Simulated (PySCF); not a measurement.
C4H11BOSi (SMILES B[C@H]1COCC[SiH2]1)

Input file:

```
{"job": {"kind": "uv", "xc": "wB97X-D", "basis": "def2-SVPD", "nstates": 8, "ntriplets": 3}, "charge": 0, "multiplicity": 1}
B      2.351157     0.908944     0.384205
C      1.085552     0.444261    -0.365091
C      0.856628    -1.065961    -0.480550
O     -0.365314    -1.431805    -1.086718
C     -1.500033    -1.245922    -0.278184
C     -1.875532     0.225760    -0.083758
Si    -0.392127     1.185442     0.622870
H      2.769740     1.985693     0.201451
H      2.867638     0.212695     1.170568
H      0.996598     0.873775    -1.366605
H      0.935539    -1.535951     0.511708
H      1.621552    -1.505740    -1.128272
H     -1.339717    -1.718901     0.704059
H     -2.304907    -1.782196    -0.791022
H     -2.169720     0.636720    -1.050028
H     -2.744819     0.284253     0.569259
H     -0.525679     2.625987     0.391593
H     -0.275315     0.909264     2.062859
```

Run with:

```sh
OMP_NUM_THREADS=1 python probes_run.py task.json out
```

Geometry: GFN2-xTB.

Computed with wB97X-D/def2-SVPD, SCF density, gas phase in PySCF.

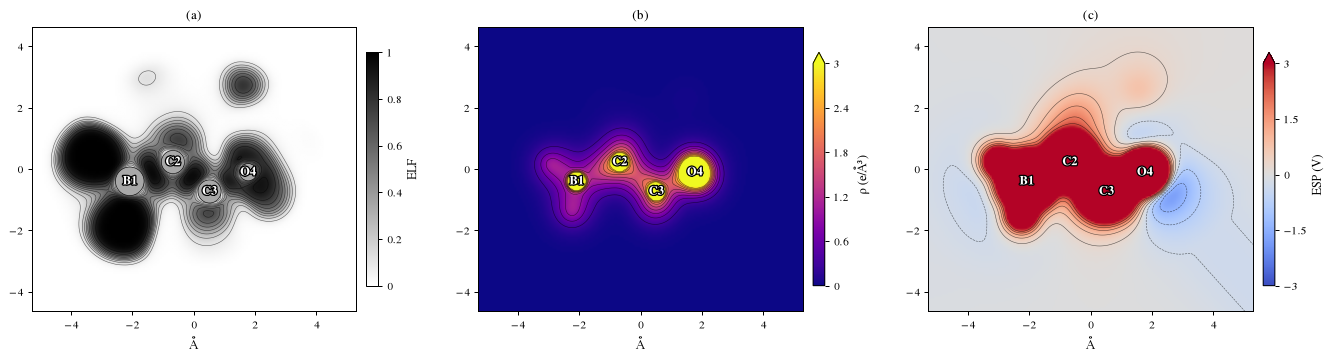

Figure 1. (a) ELF; (b) total electron density; (c) molecular electrostatic potential on the plane of atoms B1, C2 and C3. Grey discs cover the atomic cores in the ELF map.

**Describe what can be read from this map.**

- The plane passes through B, C and O nuclei.
- C–O (1.41 Å): the density is about 2.1 e/Å³ at the midpoint, with its minimum of 1.7 e/Å³ about 0.5 Å from C; the ELF peaks at about 0.90 between the atoms (a polar covalent bond).
- C–C (1.53 Å): the density is about 1.6 e/Å³ at the midpoint; the ELF peaks at about 0.95 between the atoms; localised, covalent bonding.
- C–B (1.54 Å): the density is about 1.5 e/Å³ at the midpoint; the ELF peaks at about 0.95 between the atoms, as expected for localised, covalent bonding.
- The ELF also peaks beside O4, away from the bonds: lone-pair regions.
- In this plane, outside the dense part of the molecule, the potential is most negative (−1.8 V) near O4.

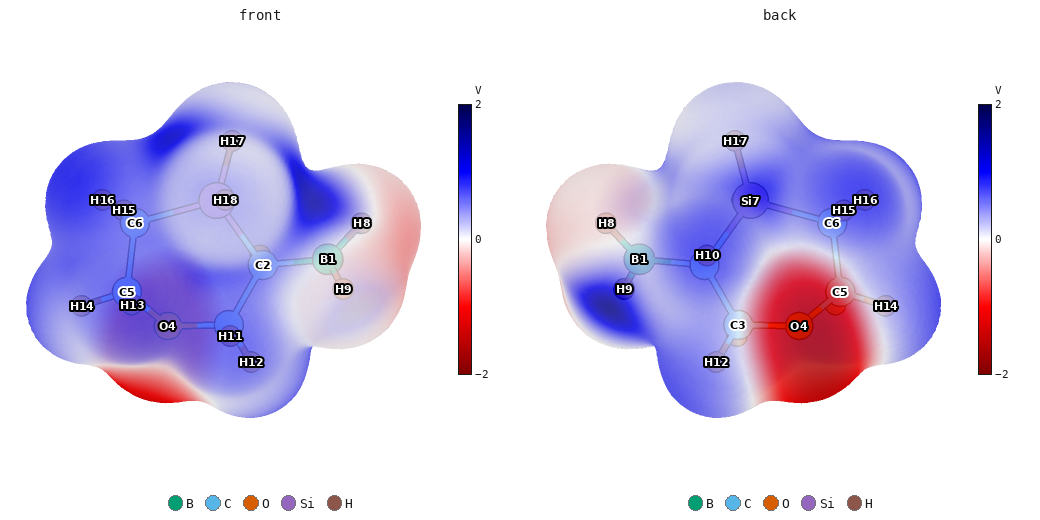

Figure 2. The electrostatic potential painted on the density surface at 0.002 e/bohr³, seen from the front and from behind; the colour scale runs from red (negative) to blue (positive).

**Which sites attract a positive test charge, and which a negative one?**

A positive charge is drawn to the negative regions and a negative charge to the positive ones. The most negative region (about −1.5 V, or −35 kcal/mol for a unit charge) lies over O4, the most positive (about +1.4 V, or +32 kcal/mol for a unit charge) over B1 and Si7. O4 is a likely acceptor of a hydrogen bond.

**How polar is the molecule by this calculation?**

Its dipole moment is 1.11 D.

The TDDFT wB97X-D/def2-SVPD run behind this (18 atoms in its input) needed 1.9 min of wall time on one thread of Arm Neoverse N1, with a peak memory of 1 GiB. The host was shared with other jobs, which can slow a run.
